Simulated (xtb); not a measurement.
# One shape, several levels: CH6BFSi (SMILES BC[SiH2]F)

Aim: a comparison of 3 runs (GFN-FF, GFN2-xTB, GFN1-xTB) of CH6BFSi. 

Program for the calculation: xtb 6.7.1.

2 further runs of the same task are left out: 2 set aside as unsound or not needed.

## (1) The structure to begin with

The species is CH6BFSi (10 atoms), meant as a singlet with charge 0. As SMILES, `BC[SiH2]F`. Geometry: optimised at GFN2-xTB. This is one conformer, not always the lowest.

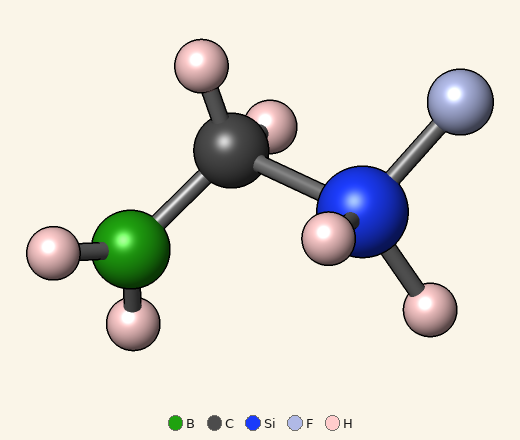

The structure, seen from a chosen angle (boron green, carbon dark grey, silicon blue, fluorine light blue, hydrogen pink).

## (2) Energy and gradient at GFN-FF (run 1)

Contents of xtb.inp:

```
$chrg 0
$spin 0
$end
```

Contents of mol.coord:

```
$coord
     -2.807244849915      1.013649093249     -0.094505203493  b
     -0.804305233163     -1.026083491149     -0.713673968226  c
      2.374233005719      0.065233345822      0.577273536551  si
      4.417272610835     -2.035783056798     -0.281682576137  f
     -3.181656286987      2.675663219858     -1.503428310230  h
     -3.905289111890      0.952988884649      1.826306915883  h
     -0.536134198818     -1.337396972920     -2.732846332389  h
     -1.191283348964     -2.853240783789      0.159077145171  h
      2.500920245113      0.049284057330      3.326617178007  h
      3.290561203550      2.398950623429     -0.557866049251  h
$end
```

Started as:

```console
xtb mol.coord --grad -I xtb.inp --gfnff | tee run.log
```

Standard output:

```text
* xtb version 6.7.1
[...]
         ::                     SUMMARY                     ::
         :::::::::::::::::::::::::::::::::::::::::::::::::::::
         :: total energy              -1.063860945634 Eh    ::
         :: gradient norm              0.024718341842 Eh/a0 ::
         ::.................................................::
         :: bond energy               -1.087207279898 Eh    ::
         :: angle energy               0.016108826429 Eh    ::
         :: torsion energy             0.000319338719 Eh    ::
         :: repulsion energy           0.043419990000 Eh    ::
         :: electrostat energy        -0.032741193113 Eh    ::
         :: dispersion energy         -0.003845234600 Eh    ::
         :: HB energy                  0.000000000000 Eh    ::
         :: XB energy                  0.000000000000 Eh    ::
         :: bonded atm energy          0.000084606830 Eh    ::
         :: external energy            0.000000000000 Eh    ::
         :: add. restraining           0.000000000000 Eh    ::
         :: total charge               0.000000000000 e     ::
[...]
molecular dipole:
                 x           y           z       tot (Debye)
 q only:       -1.022       0.658       0.185       3.126
           -------------------------------------------------
          | TOTAL ENERGY               -1.063860945634 Eh   |
          | GRADIENT NORM               0.024718341842 Eh/α |
           -------------------------------------------------
########################################################################
[WARNING] Runtime exception occurred
-1- gfnff_setup: Could not read topology file.
########################################################################
[...]
```

Standard error:

```text
normal termination of xtb
```

Run time: 0.022 s. Hardware: 1 thread of Intel Xeon Platinum 8488C (Sapphire Rapids), shared host.

## (3) Energy and gradient at GFN2-xTB (run 2)

Contents of .CHRG:

```
0
```

Contents of .UHF:

```
0
```

Contents of geom.xyz:

```xyz
10

B     -1.48553     0.53640    -0.05001
C     -0.42562    -0.54298    -0.37766
Si     1.25639     0.03452     0.30548
F      2.33752    -1.07729    -0.14906
H     -1.68366     1.41590    -0.79558
H     -2.06659     0.50430     0.96644
H     -0.28371    -0.70772    -1.44616
H     -0.63040    -1.50987     0.08418
H      1.32343     0.02608     1.76037
H      1.74129     1.26947    -0.29521
```

Started as:

```console
xtb --grad --json -- geom.xyz > xtb.out 2> xtb.err
```

Standard output, cut to the lines that bear on the results:

```text
* xtb version 6.7.1
[...]
          :  # basis functions                  28          :
[...]
          :  # electrons                        24          :
[...]
          :  Hamiltonian                  GFN2-xTB          :
[...]
          :  net charge                          0          :
          :  unpaired electrons                  0          :
[...]
   *** convergence criteria satisfied after 14 iterations ***
[...]
         ::                     SUMMARY                     ::
         :::::::::::::::::::::::::::::::::::::::::::::::::::::
         :: total energy             -12.946352234548 Eh    ::
         :: gradient norm              0.000887442851 Eh/a0 ::
         :: HOMO-LUMO gap              4.469554099613 eV    ::
         ::.................................................::
         :: SCC energy               -13.059871596007 Eh    ::
         :: -> isotropic ES            0.046333321732 Eh    ::
         :: -> anisotropic ES          0.003907328415 Eh    ::
         :: -> anisotropic XC          0.000672582664 Eh    ::
         :: -> dispersion             -0.004874337723 Eh    ::
         :: repulsion energy           0.113519361460 Eh    ::
         :: add. restraining           0.000000000000 Eh    ::
         :: total charge               0.000000000000 e     ::
         :::::::::::::::::::::::::::::::::::::::::::::::::::::
[...]
        12        2.0000           -0.4112152             -11.1897 (HOMO)
        13                         -0.2469621              -6.7202 (LUMO)
[...]
molecular dipole:
                 x           y           z       tot (Debye)
 q only:       -0.090       0.340       0.206
   full:       -0.307       0.247       0.108       1.038
molecular quadrupole (traceless):
[...]
          | TOTAL ENERGY              -12.946352234548 Eh   |
          | GRADIENT NORM               0.000887442851 Eh/α |
          | HOMO-LUMO GAP               4.469554099613 eV   |
           -------------------------------------------------
[...]
```

Standard error:

```text
normal termination of xtb
```

Wall time 0.034 s (1 thread of Intel Xeon Platinum 8488C (Sapphire Rapids), shared host).

## (4) Energy and forces at GFN1-xTB (run 3)

.CHRG is that of step 3.

.UHF is that of step 3.

Contents of start.xyz:

```xyz
10
CH6BFSi
B     -1.48553000     0.53640000    -0.05001000
C     -0.42562000    -0.54298000    -0.37766000
Si     1.25639000     0.03452000     0.30548000
F      2.33752000    -1.07729000    -0.14906000
H     -1.68366000     1.41590000    -0.79558000
H     -2.06659000     0.50430000     0.96644000
H     -0.28371000    -0.70772000    -1.44616000
H     -0.63040000    -1.50987000     0.08418000
H      1.32343000     0.02608000     1.76037000
H      1.74129000     1.26947000    -0.29521000
```

Started as:

```console
xtb start.xyz --grad --gfn1 --json -P 1 > run.log
```

Standard output:

```text
* xtb version 6.7.1
[...]
[WARNING] Please study the warnings concerning your input carefully
-1- prog_main_parseArguments: The use of '--gfn1' is discouraged, please use '--gfn 1' next time
########################################################################
[...]
          :  # basis functions                  34          :
[...]
          :  # electrons                        24          :
[...]
          :  Hamiltonian                  GFN1-xTB          :
[...]
          :  net charge                          0          :
          :  unpaired electrons                  0          :
[...]
   *** convergence criteria satisfied after 10 iterations ***
[...]
         ::                     SUMMARY                     ::
         :::::::::::::::::::::::::::::::::::::::::::::::::::::
         :: total energy             -13.802444990729 Eh    ::
         :: gradient norm              0.030966580561 Eh/a0 ::
         :: HOMO-LUMO gap              4.751466555785 eV    ::
         ::.................................................::
         :: SCC energy               -13.917706388556 Eh    ::
         :: -> electrostatic           0.014756076458 Eh    ::
         :: repulsion energy           0.118023905004 Eh    ::
         :: dispersion energy         -0.002762507177 Eh    ::
         :: halogen bond corr.         0.000000000000 Eh    ::
         :: add. restraining           0.000000000000 Eh    ::
         :: total charge              -0.000000000000 e     ::
         :::::::::::::::::::::::::::::::::::::::::::::::::::::
[...]
        12        2.0000           -0.4425006             -12.0411 (HOMO)
        13                         -0.2678874              -7.2896 (LUMO)
[...]
     #   Z sym  total        # sym  WBO       # sym  WBO       # sym  WBO
 ---------------------------------------------------------------------------
     1   5 B    3.229 --     2 C    1.124     5 H    0.967     6 H    0.967
                             3 Si   0.128
     2   6 C    3.967 --     1 B    1.124     3 Si   0.957     7 H    0.910
                             8 H    0.909
     3  14 Si   4.352 --     4 F    1.276     2 C    0.957    10 H    0.931
                             9 H    0.931     1 B    0.128
     4   9 F    1.319 --     3 Si   1.276
     5   1 H    0.996 --     1 B    0.967
     6   1 H    0.996 --     1 B    0.967
     7   1 H    1.000 --     2 C    0.910
     8   1 H    1.000 --     2 C    0.909
     9   1 H    0.994 --     3 Si   0.931
    10   1 H    0.994 --     3 Si   0.931
[...]
          | TOTAL ENERGY              -13.802444990729 Eh   |
          | GRADIENT NORM               0.030966580561 Eh/α |
          | HOMO-LUMO GAP               4.751466555785 eV   |
           -------------------------------------------------
[...]
```

Standard error:

```text
normal termination of xtb
```

It took 0.034 s on 1 thread of Intel Xeon Platinum 8488C (Sapphire Rapids), shared host.

## (5) All runs side by side

| run | level | energy (Eh) | dipole moment (D) | dispersion energy (kJ/mol) | largest force (eV/Å) | wall time |
| --- | --- | --- | --- | --- | --- | --- |
| 1 | GFN-FF | -1.063861 | 3.13 | -10.10 | 0.980 | 0.022 s |
| 2 | GFN2-xTB | -12.946352 | 1.04 | -12.80 | 0.028 | 0.034 s |
| 3 | GFN1-xTB | -13.802445 | 0.59 | -7.25 | 0.925 | 0.034 s |

## (6) Results

```
                       quantity         value
            run 3: total energy  -13.80244 Eh
           run 3: dipole moment        0.59 D
             run 3: HOMO energy     -12.04 eV
             run 3: LUMO energy      -7.29 eV
           run 3: HOMO–LUMO gap       4.75 eV
       run 3: dispersion energy  -7.25 kJ/mol
run 3: largest force on an atom    0.925 eV/Å
```

In words: The dipole moment (its size) runs from 0.59 D (GFN1-xTB) to 3.13 D (GFN-FF). Force-field and semi-empirical energies have zeros of their own, so their totals don't compare. All runs together took 0.09 s, the longest 0.034 s.
